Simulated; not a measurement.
## ZrPbO3 (model cell, started as cubic perovskite with Zr in the octahedra), mode at q = (-0.5, -0.5, -0.5) of 193.0i cm⁻¹, pattern of space group no. 140: energy from the parent against largest atomic shift, fitted and tested on a withheld row

System: ZrPbO3 (model cell, started as cubic perovskite with Zr in the octahedra), mode at q = (-0.5, -0.5, -0.5) of 193.0i cm⁻¹, pattern of space group no. 140, 2 Pb, 2 Zr and 6 O in the cell. Cell as run: a = 5.810, b = 5.810, c = 5.810 Å, angles 90.0, 60.0, 60.0°, 10 atoms. From the study “ZrPbO3 (model cell, started as cubic perovskite with Zr in the octahedra): following an unstable mode”.

Method: DFT LDA, scalar-relativistic, plane waves, PAW; PAW set soft_1. Settings shared by all rows: cutoff 420 eV. Each path keeps the symmetry of its pattern, so a lower phase may lie along a pattern not tried. Spin-orbit coupling is left out, which can matter for the heavy elements here. The starting cell was built on a prototype and not taken from a measurement, so the phase need not exist.

The table, with one value held back:

| largest atomic shift (Å) | energy from the parent (meV/atom) |
| --- | --- |
| 0 | 0.00 |
| 0.04 | -0.70 |
| 0.08 | ? |
| 0.14 | -8.01 |
| 0.22 | -17.83 |
| 0.32 | -30.73 |
| 0.45 | -38.40 |
| 0.6 | -15.33 |

**Question.** What energy from the parent should the row at largest atomic shift = 0.08 Å hold? Fit a suitable law to the other rows.

**Law.** Measured from the parent, where it is zero, the energy is expanded in even powers of the amplitude, as for a mode whose two signs are alike. In symbols, E = c2 u² + c4 u⁴ + c6 u⁶, with energy from the parent in meV/atom.

**Fit.** Least squares on 6 rows gives c2 = -429.834, c4 = 1330.07 and c6 = -706.662.

| largest atomic shift (Å) | computed | fit | computed − fit |
| --- | --- | --- | --- |
| 0.04 | -0.70 | -0.684 | -0.016 |
| 0.14 | -8.01 | -7.919 | -0.091 |
| 0.22 | -17.83 | -17.768 | -0.062 |
| 0.32 | -30.73 | -30.827 | 0.097 |
| 0.45 | -38.40 | -38.368 | -0.032 |
| 0.6 | -15.33 | -15.333 | 0.003 |

The quadratic term is negative, so the parent is unstable along this mode; the fit's minimum lies at u = 0.436 Å, 38.5 meV/atom down.

**Prediction.** At largest atomic shift = 0.08 Å the law predicts -2.697 meV/atom. The computed value is -2.74 meV/atom, 0.043 below the prediction. The row lies between fitted rows, so this is an interpolation. The miss is smaller than the rms residual of the fit, 0.062.

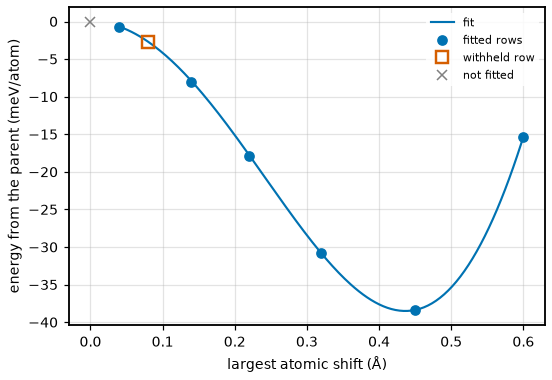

The rows, the fitted law and the withheld row.

Measured cost of this study's runs, whether or not they are used above (LDA, ZrPbO3, cutoff 420 eV), all on 4 threads of Arm Neoverse V1, shared host:

| run | atoms | k-mesh | q-mesh | runs | wall time |
| --- | --- | --- | --- | --- | --- |
| SCF | 5 | 4×4×4 | – | 1 | 0.86 s |
| cell relaxation | 5 | 8×8×8 | – | 2 | 3.1 to 9.2 s each |
| DFPT phonons | 5 | 8×8×8 | – | 1 | 78 s |
| cell relaxation | 5 | 12×12×12 | – | 1 | 7.1 s |
| DFPT phonons | 5 | 12×12×12 | – | 1 | 3.5 min |
| DFPT phonons | 5 | 12×12×12 | 4×4×4 | 1 | 40 min |
| SCF | 10 | 8×8×8 | – | 8 | 3.5 to 9.5 s each |

[Hosts, paths, dates, database ids (printed as entryN), source tags and the programs' standing remarks are cut or masked in the printed files.]
